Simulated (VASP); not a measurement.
# FeSb with PBEsol + U: from relaxation to properties, part 3 of 13

Wanted: the relaxed cell of FeSb and its properties. The start is a cell from a database of measured crystal structures.

VASP 6.6.1, plane waves and PAW; the level of theory is named at each step.

Still holding for the runs below: The k-mesh is coarse for a metal. A U on the itinerant d states of such a compound is hard to justify; it moves the bands at the Fermi level and favours large moments.

So far, largest spin moment in the PAW sphere (μB): step 2 (magnetic order: ferromagnetic) 3.21; step 3 (magnetic order: antiferromagnetic within the cell) 2.97.

The database entry behind the starting cell differs from later determinations by our own check (0.1 to 0.3 % short, probably kX units), so it need not match the best structure at ambient conditions.

## Step 4: Magnetic order: antiferromagnetic, q = (0, 0, 1/2)

Level of this step: PBEsol, DFT+U (Fe d 5 eV), spin-polarised from an antiferromagnetic start; plane waves and PAW (Fe, Sb) (VASP).

System of this step: FeSb. It takes space group P6_3/mmc (No. 194, hexagonal). The conventional cell has a = 4.060 Å, b = 4.060 Å, c = 5.130 Å, α = 90.00°, β = 90.00°, γ = 120.00°. Nearest to Fe lie 2 Fe at 2.56 Å and 6 Sb at 2.67 Å. Sb has 6 Fe at 2.67 Å nearest. Farther neighbours are not listed.

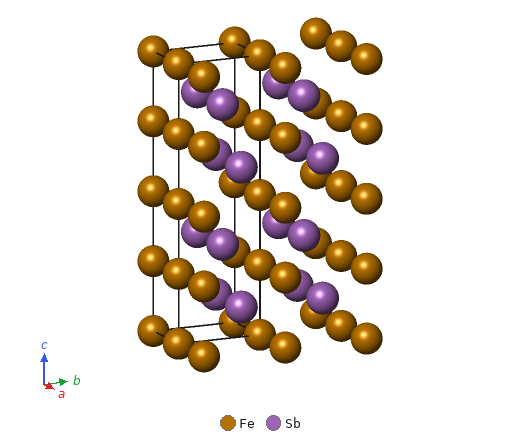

The cell of this step (iron orange, antimony purple). 2×2×1 cells are drawn. Some periodic images of atoms are drawn too.

Next, a pattern with opposite moments, which needs a doubled cell; q is given in the reciprocal vectors of the primitive cell.

The input, INCAR:

```
SYSTEM = FeSb
PREC = Accurate
ENCUT = 400
EDIFF = 1E-06
NELM = 100
ISMEAR = 0
SIGMA = 0.05
LREAL = .FALSE.
ALGO = Normal
GGA = PS
NBANDS = 38
ISPIN = 2
MAGMOM = 3 -3 3 -3 0 0 0 0
LDAU = .TRUE.
LDAUTYPE = 2
LDAUL = 2 -1
LDAUU = 5 0
LDAUJ = 0 0
LDAUPRINT = 1
LASPH = .TRUE.
LMAXMIX = 4
LORBIT = 11
LWAVE = .FALSE.
LCHARG = .FALSE.
KPAR = 8
ISIF = 2
```

The input, POSCAR:

```
FeSb
1.0
    4.0600000000      0.0000000000      0.0000000000
   -2.0300000000      3.5160631394      0.0000000000
    0.0000000000      0.0000000000     10.2600000000
Fe Sb
4 4
Direct
    0.0000000000      0.0000000000      0.0000000000
    0.0000000000      0.0000000000      0.5000000000
    0.0000000000      0.0000000000      0.2500000000
    0.0000000000      0.0000000000      0.7500000000
    0.3333333333      0.6666666667      0.1250000000
    0.3333333333      0.6666666667      0.6250000000
    0.6666666667      0.3333333333      0.3750000000
    0.6666666667      0.3333333333      0.8750000000
```

The input, KPOINTS:

```
Automatic mesh
0
Gamma
6 6 3
0 0 0
```

PAW data sets: Fe and Sb (PBE family, release 64).

Started as:

```
mpirun -np 8 vasp_std
```

Output:

```text
[banner, memory and clock lines left out]
running    8 mpi-ranks, on    1 nodes
 distrk:  each k-point on    1 cores,    8 groups
 distr:  one band on    1 cores,    1 groups

 POSCAR found type information on POSCAR FeSb
 POSCAR found :  2 types and       8 ions
 [... a notice as in an earlier step ...]

 [... a notice as in an earlier step ...]

 LDA part: xc-table for (Slater+PW92), standard interpolation
 POSCAR, INCAR and KPOINTS ok, starting setup
 FFT: planning ... GRIDC
 FFT: planning ... GRID_SOFT
 FFT: planning ... GRID
 WAVECAR not read
 entering main loop
       N       E                     dE             d eps       ncg     rms          rms(c)
DAV:   1     0.346747854339E+03    0.34675E+03   -0.16965E+04  2128   0.108E+03
DAV:   2    -0.110882300838E+02   -0.35784E+03   -0.34530E+03  2128   0.294E+02
DAV:   3    -0.393441413809E+02   -0.28256E+02   -0.26507E+02  2598   0.104E+02
DAV:   4    -0.405282468543E+02   -0.11841E+01   -0.11631E+01  2658   0.197E+01
DAV:   5    -0.405758034517E+02   -0.47557E-01   -0.47520E-01  3012   0.414E+00    0.261E+01
DAV:   6    -0.409322168101E+02   -0.35641E+00   -0.63538E+01  2684   0.131E+02    0.306E+01
DAV:   7    -0.377173577548E+02    0.32149E+01   -0.21944E+01  2520   0.688E+01    0.957E+00
DAV:   8    -0.383199346399E+02   -0.60258E+00   -0.30704E+00  3088   0.146E+01    0.564E+00
DAV:   9    -0.386847205357E+02   -0.36479E+00   -0.12152E+00  3178   0.990E+00    0.214E+00
DAV:  10    -0.388461370642E+02   -0.16142E+00   -0.18309E-01  2994   0.410E+00    0.133E+00
DAV:  11    -0.389208242396E+02   -0.74687E-01   -0.12441E-01  2790   0.394E+00    0.653E-01
DAV:  12    -0.389536514195E+02   -0.32827E-01   -0.54045E-02  3066   0.206E+00    0.510E-01
DAV:  13    -0.389743050335E+02   -0.20654E-01   -0.36125E-02  3164   0.163E+00    0.536E-01
DAV:  14    -0.389775614974E+02   -0.32565E-02   -0.50064E-03  2674   0.527E-01    0.536E-01
DAV:  15    -0.389803875323E+02   -0.28260E-02   -0.12413E-03  3270   0.366E-01    0.472E-01
DAV:  16    -0.389901763748E+02   -0.97888E-02   -0.27007E-02  3320   0.192E+00    0.239E-01
DAV:  17    -0.389920656472E+02   -0.18893E-02   -0.58416E-03  2794   0.560E-01    0.951E-02
DAV:  18    -0.389927805816E+02   -0.71493E-03   -0.20816E-03  3336   0.401E-01    0.670E-02
DAV:  19    -0.389928472228E+02   -0.66641E-04   -0.97147E-04  3064   0.219E-01    0.677E-02
DAV:  20    -0.389928930705E+02   -0.45848E-04   -0.15680E-04  2858   0.161E-01    0.368E-02
DAV:  21    -0.389929014473E+02   -0.83768E-05   -0.30744E-05  2880   0.483E-02    0.190E-02
DAV:  22    -0.389929034436E+02   -0.19963E-05   -0.77301E-06  2346   0.196E-02    0.832E-03
DAV:  23    -0.389929034270E+02    0.16617E-07   -0.41006E-06  2176   0.254E-02
   1 F= -.38992903E+02 E0= -.38987021E+02  d E =-.117650E-01  mag=     0.0000
```

It took 24 s on 8 MPI ranks of Intel Xeon 6975P-C (Granite Rapids), shared host; peak memory 2.4 GiB; 2.6 min of CPU time.

OUTCAR, selected parts (step 4):

```text
  LATTYP: Found a hexagonal cell.
 ALAT       =     4.0600000000
 C/A-ratio  =     2.5270935961

 Found     14 irreducible k-points:

   k-points           NKPTS =     14   k-points in BZ     NKDIM =     14   number of bands    NBANDS=     38

   dimension x,y,z NGX =    28 NGY =   28 NGZ =   70
   dimension x,y,z NGXF=    56 NGYF=   56 NGZF=  140

   ENCUT  =  400.0 eV  29.40 Ry    5.42 a.u.   6.62  6.62 16.73*2*pi/ulx,y,z

   NELECT =      52.0000    total number of electrons

atom =   1  type =  1  l = 2

 onsite density matrix

spin component  1

  0.9381  0.0000 -0.0000  0.0043  0.0000
  0.0000  0.9388  0.0000 -0.0000  0.0043
 -0.0000  0.0000  0.9260 -0.0000  0.0000
  0.0043 -0.0000 -0.0000  0.9388  0.0000
  0.0000  0.0043  0.0000  0.0000  0.9381

spin component  2

  0.2350 -0.0000 -0.0000 -0.1494 -0.0000
 -0.0000  0.1560 -0.0000  0.0000 -0.1494
 -0.0000 -0.0000  0.8709  0.0000  0.0000
 -0.1494  0.0000  0.0000  0.1560 -0.0000
 -0.0000 -0.1494  0.0000 -0.0000  0.2350

 occupancies and eigenvectors

  o =  0.0410  v =  0.0000  0.0000  0.0000  0.0000  0.0000 -0.6101 -0.0000  0.0000 -0.7923 -0.0000      0.0000  0.0000  0.0000  0.0000  0.0000  0.0000  0.0000  0.0000  0.0000  0.0000
  o =  0.0410  v =  0.0000  0.0000  0.0000  0.0000  0.0000 -0.0000  0.7923 -0.0000 -0.0000  0.6101      0.0000  0.0000  0.0000  0.0000  0.0000  0.0000  0.0000  0.0000  0.0000  0.0000
  o =  0.3501  v =  0.0000  0.0000  0.0000  0.0000  0.0000 -0.7923 -0.0000 -0.0000  0.6101  0.0000      0.0000  0.0000  0.0000  0.0000  0.0000  0.0000  0.0000  0.0000  0.0000  0.0000
  o =  0.3501  v =  0.0000  0.0000  0.0000  0.0000  0.0000 -0.0000  0.6101  0.0000  0.0000 -0.7923      0.0000  0.0000  0.0000  0.0000  0.0000  0.0000  0.0000  0.0000  0.0000  0.0000
  o =  0.8709  v =  0.0000  0.0000  0.0000  0.0000  0.0000  0.0000  0.0000 -1.0000  0.0000 -0.0000      0.0000  0.0000  0.0000  0.0000  0.0000  0.0000  0.0000  0.0000  0.0000  0.0000
  o =  0.9260  v = -0.0000 -0.0000 -1.0000 -0.0000  0.0000  0.0000  0.0000  0.0000  0.0000  0.0000      0.0000  0.0000  0.0000  0.0000  0.0000  0.0000  0.0000  0.0000  0.0000  0.0000
  o =  0.9342  v = -0.7355  0.0000 -0.0000  0.6775 -0.0000  0.0000  0.0000  0.0000  0.0000  0.0000      0.0000  0.0000  0.0000  0.0000  0.0000  0.0000  0.0000  0.0000  0.0000  0.0000
  o =  0.9342  v = -0.0000 -0.6775  0.0000  0.0000  0.7355  0.0000  0.0000  0.0000  0.0000  0.0000      0.0000  0.0000  0.0000  0.0000  0.0000  0.0000  0.0000  0.0000  0.0000  0.0000
  o =  0.9428  v = -0.6775 -0.0000 -0.0000 -0.7355 -0.0000  0.0000  0.0000  0.0000  0.0000  0.0000      0.0000  0.0000  0.0000  0.0000  0.0000  0.0000  0.0000  0.0000  0.0000  0.0000
  o =  0.9428  v = -0.0000  0.7355  0.0000 -0.0000  0.6775  0.0000  0.0000  0.0000  0.0000  0.0000      0.0000  0.0000  0.0000  0.0000  0.0000  0.0000  0.0000  0.0000  0.0000  0.0000

atom =   2  type =  1  l = 2

 onsite density matrix

spin component  1

spin component  2

 occupancies and eigenvectors

  o =  0.0410  v = -0.6101  0.0000 -0.0000 -0.7923  0.0000  0.0000  0.0000  0.0000  0.0000  0.0000      0.0000  0.0000  0.0000  0.0000  0.0000  0.0000  0.0000  0.0000  0.0000  0.0000
  o =  0.0410  v =  0.0000  0.7923 -0.0000  0.0000  0.6101  0.0000  0.0000  0.0000  0.0000  0.0000      0.0000  0.0000  0.0000  0.0000  0.0000  0.0000  0.0000  0.0000  0.0000  0.0000
  o =  0.3501  v = -0.7923 -0.0000 -0.0000  0.6101  0.0000  0.0000  0.0000  0.0000  0.0000  0.0000      0.0000  0.0000  0.0000  0.0000  0.0000  0.0000  0.0000  0.0000  0.0000  0.0000
  o =  0.3501  v = -0.0000  0.6101  0.0000  0.0000 -0.7923  0.0000  0.0000  0.0000  0.0000  0.0000      0.0000  0.0000  0.0000  0.0000  0.0000  0.0000  0.0000  0.0000  0.0000  0.0000
  o =  0.8709  v = -0.0000  0.0000 -1.0000 -0.0000 -0.0000  0.0000  0.0000  0.0000  0.0000  0.0000      0.0000  0.0000  0.0000  0.0000  0.0000  0.0000  0.0000  0.0000  0.0000  0.0000
  o =  0.9260  v =  0.0000  0.0000  0.0000  0.0000  0.0000  0.0000  0.0000  1.0000 -0.0000 -0.0000      0.0000  0.0000  0.0000  0.0000  0.0000  0.0000  0.0000  0.0000  0.0000  0.0000
  o =  0.9342  v =  0.0000  0.0000  0.0000  0.0000  0.0000 -0.7355 -0.0000  0.0000  0.6775  0.0000      0.0000  0.0000  0.0000  0.0000  0.0000  0.0000  0.0000  0.0000  0.0000  0.0000
  o =  0.9342  v =  0.0000  0.0000  0.0000  0.0000  0.0000  0.0000 -0.6775  0.0000 -0.0000  0.7355      0.0000  0.0000  0.0000  0.0000  0.0000  0.0000  0.0000  0.0000  0.0000  0.0000
  o =  0.9428  v =  0.0000  0.0000  0.0000  0.0000  0.0000 -0.6775  0.0000  0.0000 -0.7355  0.0000      0.0000  0.0000  0.0000  0.0000  0.0000  0.0000  0.0000  0.0000  0.0000  0.0000
  o =  0.9428  v =  0.0000  0.0000  0.0000  0.0000  0.0000 -0.0000 -0.7355 -0.0000 -0.0000 -0.6775      0.0000  0.0000  0.0000  0.0000  0.0000  0.0000  0.0000  0.0000  0.0000  0.0000

atom =   3  type =  1  l = 2

 onsite density matrix

spin component  1

  0.9381 -0.0000 -0.0000 -0.0043  0.0000
 -0.0000  0.9388 -0.0000 -0.0000 -0.0043
 -0.0000 -0.0000  0.9260 -0.0000  0.0000
 -0.0043 -0.0000 -0.0000  0.9388 -0.0000
  0.0000 -0.0043  0.0000 -0.0000  0.9381

spin component  2

  0.2350  0.0000 -0.0000  0.1494 -0.0000
  0.0000  0.1560  0.0000  0.0000  0.1494
 -0.0000  0.0000  0.8709  0.0000  0.0000
  0.1494  0.0000  0.0000  0.1560  0.0000
 -0.0000  0.1494  0.0000  0.0000  0.2350

 occupancies and eigenvectors

[...]
o =  0.3501  v =  0.7923 -0.0000  0.0000  0.6101 -0.0000  0.0000  0.0000  0.0000  0.0000  0.0000      0.0000  0.0000  0.0000  0.0000  0.0000  0.0000  0.0000  0.0000  0.0000  0.0000
  o =  0.3501  v =  0.0000  0.6101 -0.0000  0.0000  0.7923  0.0000  0.0000  0.0000  0.0000  0.0000      0.0000  0.0000  0.0000  0.0000  0.0000  0.0000  0.0000  0.0000  0.0000  0.0000
  o =  0.8709  v = -0.0000  0.0000  1.0000  0.0000  0.0000  0.0000  0.0000  0.0000  0.0000  0.0000      0.0000  0.0000  0.0000  0.0000  0.0000  0.0000  0.0000  0.0000  0.0000  0.0000
  o =  0.9260  v =  0.0000  0.0000  0.0000  0.0000  0.0000  0.0000 -0.0000  1.0000 -0.0000 -0.0000      0.0000  0.0000  0.0000  0.0000  0.0000  0.0000  0.0000  0.0000  0.0000  0.0000
  o =  0.9342  v =  0.0000  0.0000  0.0000  0.0000  0.0000 -0.7355 -0.0000 -0.0000 -0.6775  0.0000      0.0000  0.0000  0.0000  0.0000  0.0000  0.0000  0.0000  0.0000  0.0000  0.0000
  o =  0.9342  v =  0.0000  0.0000  0.0000  0.0000  0.0000  0.0000 -0.6775 -0.0000 -0.0000 -0.7355      0.0000  0.0000  0.0000  0.0000  0.0000  0.0000  0.0000  0.0000  0.0000  0.0000
  o =  0.9428  v =  0.0000  0.0000  0.0000  0.0000  0.0000  0.6775 -0.0000 -0.0000 -0.7355  0.0000      0.0000  0.0000  0.0000  0.0000  0.0000  0.0000  0.0000  0.0000  0.0000  0.0000
  o =  0.9428  v =  0.0000  0.0000  0.0000  0.0000  0.0000  0.0000 -0.7355  0.0000  0.0000  0.6775      0.0000  0.0000  0.0000  0.0000  0.0000  0.0000  0.0000  0.0000  0.0000  0.0000

 E-fermi :   8.5311

 spin component 1
 k-point     1 :       0.0000    0.0000    0.0000
  band No.  band energies     occupation
    ...
     19       7.2165      1.00000
     20       7.2165      1.00000
     21       7.6960      1.00000
     22       8.3338      1.00000
     23       8.5169      0.65596
     24       8.5811      0.07873
     25       8.5811      0.07873
     26       9.1717      0.00000
     27       9.1717      0.00000
     28       9.8567      0.00000
    ...

 k-point     2 :       0.1667    0.0000    0.0000
  band No.  band energies     occupation
    ...
     20       6.4130      1.00000
     21       7.1621      1.00000
     22       7.4111      1.00000
     23       7.7174      1.00000
     24       7.9656      1.00000
     25       8.8216      0.00000
     26       8.9505      0.00000
     27       9.1289      0.00000
     28       9.3230      0.00000
     29       9.7008      0.00000
    ...

 k-point     3 :       0.3333    0.0000    0.0000
  band No.  band energies     occupation
    ...
     22       6.5367      1.00000
     23       6.9147      1.00000
     24       6.9851      1.00000
     25       7.7849      1.00000
     26       8.4643      0.97049
     27       8.6788      0.00001
     28       9.2107      0.00000
     29       9.3212      0.00000
     30       9.4074      0.00000
     31      10.1051      0.00000
    ...

 k-point     4 :       0.5000    0.0000    0.0000
  band No.  band energies     occupation
    ...
     22       5.6942      1.00000
     23       6.0033      1.00000
     24       6.8651      1.00000
     25       7.4384      1.00000
     26       7.9567      1.00000
     27       8.5327      0.48126
     28       9.0113      0.00000
     29       9.1032      0.00000
     30       9.2240      0.00000
     31       9.9213      0.00000
    ...

  Total        9.6212865      9.6212865     10.1571002      0.0000000      0.0000000      0.0000000
  in kB      105.2479560    105.2479560    111.1092611      0.0000000      0.0000000      0.0000000
  external PRESSURE =     107.2017244 kB  Pullay stress =       0.0000000 kB

  energy-cutoff  :      400.00
  volume of cell :      146.46
      direct lattice vectors                 reciprocal lattice vectors
     4.060000000  0.000000000  0.000000000     0.246305419  0.142204500  0.000000000
    -2.030000000  3.516063139  0.000000000     0.000000000  0.284409000  0.000000000
     0.000000000  0.000000000 10.260000000     0.000000000  0.000000000  0.097465887

 POSITION                                       TOTAL-FORCE (eV/Angst)
 -----------------------------------------------------------------------------------
      0.00000      0.00000      0.00000         0.000000      0.000000     -0.080831
      0.00000      0.00000      5.13000         0.000000     -0.000000     -0.080831
      0.00000      0.00000      2.56500         0.000000      0.000000      0.080831
      0.00000      0.00000      7.69500         0.000000      0.000000      0.080831
     -0.00000      2.34404      1.28250        -0.000000      0.000000      0.000000
     -0.00000      2.34404      6.41250        -0.000000      0.000000      0.000000
      2.03000      1.17202      3.84750         0.000000     -0.000000      0.000000
      2.03000      1.17202      8.97750        -0.000000     -0.000000      0.000000
 -----------------------------------------------------------------------------------
    total drift:                               -0.000000      0.000000      0.000000

  FREE ENERGIE OF THE ION-ELECTRON SYSTEM (eV)
  ---------------------------------------------------
  free  energy   TOTEN  =       -38.9929034270 eV

  energy  without entropy=      -38.9811384031  energy(sigma->0) =      -38.98702092

 total charge
# of ion       s       p       d       tot
------------------------------------------
    1        0.416   0.475   6.306   7.198
    2        0.416   0.475   6.306   7.198
    3        0.416   0.475   6.306   7.198
    4        0.416   0.475   6.306   7.198
    5        1.161   1.303   0.057   2.521
    6        1.161   1.303   0.057   2.521
    7        1.135   1.342   0.055   2.532
    8        1.135   1.342   0.055   2.532
--------------------------------------------------
tot          6.258   7.192  25.447  38.897

 magnetization (x)
# of ion       s       p       d       tot
------------------------------------------
    1        0.029   0.039   3.022   3.090
    2       -0.029  -0.039  -3.022  -3.090
    3        0.029   0.039   3.022   3.090
    4       -0.029  -0.039  -3.022  -3.090
    5        0.031  -0.145   0.001  -0.113
    6       -0.031   0.145  -0.001   0.113
    7        0.000   0.000   0.000   0.000
    8        0.000   0.000   0.000   0.000
--------------------------------------------------
tot          0.000   0.000  -0.000  -0.000

[... 2 parts as in an earlier step ...]

[... 6 further parts left out ...]
```

At this level the cell is under a pressure of 10.7 GPa, so at these settings it is away from equilibrium.

Numbers from this step:

```yaml
scf_cycles: 23
electrons: 52
bands: 38
irreducible_k_points: 14
symmetry_operations: 12
free_energy_toten: -38.99 eV
energy_at_zero_smearing: -38.99 eV
fermi_energy: 8.531 eV
pressure: 10.72 GPa
```

Spin moment in the PAW sphere by atom:

| atom | spin moment in the PAW sphere (μB) |
| --- | --- |
| Fe1 | 3.09 |
| Fe2 | -3.09 |
| Fe3 | 3.09 |
| Fe4 | -3.09 |
| Sb5 | -0.11 |
| Sb6 | 0.11 |
| Sb7 | 0.00 |
| Sb8 | 0.00 |

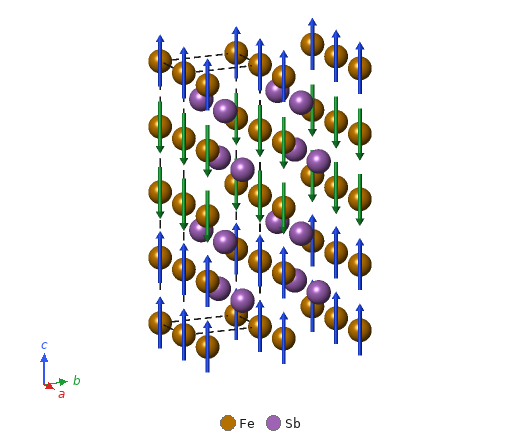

Spin moment in the PAW sphere as arrows, the longest 3.09 μB. Up and down stand for the sign. Arrows give size and sign along the axis of quantisation, drawn up and down the page. The two directions have two colours. 2×2×1 cells are drawn. Some periodic images of atoms are drawn too.

Force by atom:

| atom | x (eV/Å) | y (eV/Å) | z (eV/Å) | size |
| --- | --- | --- | --- | --- |
| Fe1 | 0.0000 | 0.0000 | -0.0808 | 0.0808 |
| Fe2 | 0.0000 | 0.0000 | -0.0808 | 0.0808 |
| Fe3 | 0.0000 | 0.0000 | 0.0808 | 0.0808 |
| Fe4 | 0.0000 | 0.0000 | 0.0808 | 0.0808 |
| Sb5 | 0.0000 | 0.0000 | 0.0000 | 0.0000 |
| Sb6 | 0.0000 | 0.0000 | 0.0000 | 0.0000 |
| Sb7 | 0.0000 | 0.0000 | 0.0000 | 0.0000 |
| Sb8 | 0.0000 | 0.0000 | 0.0000 | 0.0000 |

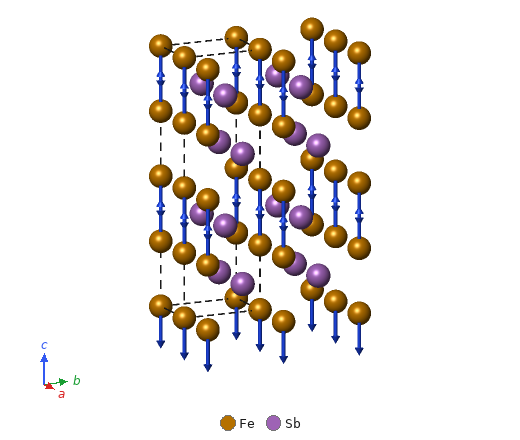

Force as arrows, the longest 0.0808 eV/Å. 2×2×1 cells are drawn. Some periodic images of atoms are drawn too.

The energy lies +20.7 meV an atom from the first pattern. The run ends antiferromagnetic with a largest moment of 3.09 μB, and the mesh shows no gap.

(Continued in part 4 of 13.)

[Lines on the potential files, build, host, timing and source positions are cut from VASP's logs without a mark.]

[Logs are printed without paths, hosts, clocks, repeated set-up lines and the standing remarks that a program may print on its own settings, such as how far it seeks lower states.]

[Hosts, paths, dates, database ids (printed as entryN), source tags and the programs' standing remarks are cut or masked in the printed files.]

[A measured line is paired with the nearest computed mode of its activity, which favours agreement.]

[In band tables of VASP the shares of atoms and orbitals are scaled to a sum of 1 inside the atoms' spheres.]
